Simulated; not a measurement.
## Single-point calculation, with input and output: CH8BN

The run: single-point calculation of CH8BN, multiplicity 3. Method and program: RPA (PBE)/cc-pVDZ, UKS.

The geometry is that of the parent species in another charge or spin state. The geometry comes from this level: PBE0-D4/def2-TZVP.

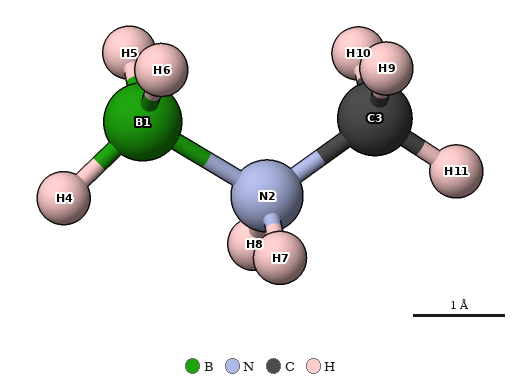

**Figure 1.** The input geometry (ball-and-stick view, seen at a tilt; atoms are numbered from 1 in the order of the input). Bond lengths as drawn: B–H 1.21 Å, B–N 1.63 Å, C–H 1.09 Å, C–N 1.47 Å and H–N 1.02 Å.

## The input
```yaml
basis:
  gaussian: {orbitals: cc-pVDZ}
crystal:
  periodic: [false, false, false]
  atoms:
    - {symbol: B, position_ang: [-0.828400, 1.032000, -0.205100]}
    - {symbol: "N", position_ang: [-0.349500, -0.497500, 0.070800]}
    - {symbol: C, position_ang: [1.107800, -0.661100, 0.155200]}
    - {symbol: H, position_ang: [-2.040900, 0.991000, -0.245400]}
    - {symbol: H, position_ang: [-0.325100, 1.341700, -1.265700]}
    - {symbol: H, position_ang: [-0.402900, 1.677500, 0.731200]}
    - {symbol: H, position_ang: [-0.783500, -0.815200, 0.932300]}
    - {symbol: H, position_ang: [-0.721000, -1.084700, -0.669900]}
    - {symbol: H, position_ang: [1.475700, -0.024100, 0.957600]}
    - {symbol: H, position_ang: [1.543500, -0.317100, -0.781300]}
    - {symbol: H, position_ang: [1.389800, -1.699400, 0.341100]}
correlation: {method: rpa, frozen_orbitals: {B: 1, C: 1, H: 0, "N": 1}}
hamiltonian: {xc: pbe}
accuracy: high
magnetization: {spin_polarized: true, initial_magnetization: 2}
```

Machine: 1 thread of Arm Neoverse V2, 128 GiB of memory available, shared host.

Command:
```bash
dft run run.yaml --threads 1 --pin off --max-ram 3480MiB --events-out events.jsonl --progress --plain --runs-dir runs
```

## The program's output
```
Functional definition: PBE
  name "PBE"
  parameter kappa = 0.804
  parameter beta = 0.06672455060314922
  exchange = pbe_x(kappa = kappa, mu = beta*pi^2/3)
  correlation = pbe_c(beta = beta)
2051 factors; integrals over basis functions are off by at most 3.4e-9 eV
mean field evaluation 1: about -3312.5423 eV, gradient 4.1e1 eV
mean field evaluation 2: about -3312.5367 eV, gradient 4.1e1 eV
mean field evaluation 4: about -3319.4160 eV, gradient 1.8e1 eV
mean field evaluation 8: about -3321.2723 eV, gradient 6.1e0 eV
mean field evaluation 16: about -3321.6648 eV, gradient 8.4e-2 eV
mean field evaluation 32: about -3318.1815 eV, gradient 1.1e1 eV
mean field evaluation 64: about -3321.5631 eV, gradient 2.4e0 eV
mean field evaluation 96: about -3312.2247 eV, gradient 3.1e1 eV
mean field evaluation 128: about -3320.3901 eV, gradient 2.9e0 eV
mean field -3321.66475355 eV, -122.0689281876 hartree, gradient 2.6e-8 eV, S^2 2.003019; 9 other end points of the search recorded, 0 dependent functions left out
3 core orbitals not correlated: weight in the atoms' cores, before any rotation towards them, 1.000 or more for the frozen orbitals, at most 0.000 for the correlated occupied ones
reference -3301.13437899 eV, -121.3144508386 hartree; 11, 9 occupied and 68, 70 virtual orbitals, 2051 factors
Total energy: -3322.85650351 eV, -122.1127241910 hartree
```

## Results in brief

```csv
quantity,value
outcome,converged
total energy,−122.112724 hartree
SCF energy,−122.068928 hartree
correlation energy,−0.798273 hartree
basis functions,82
⟨S²⟩,2.003
SCF solution under orbital rotations,stable
wall time,50 s
peak memory,0.47 GiB
```
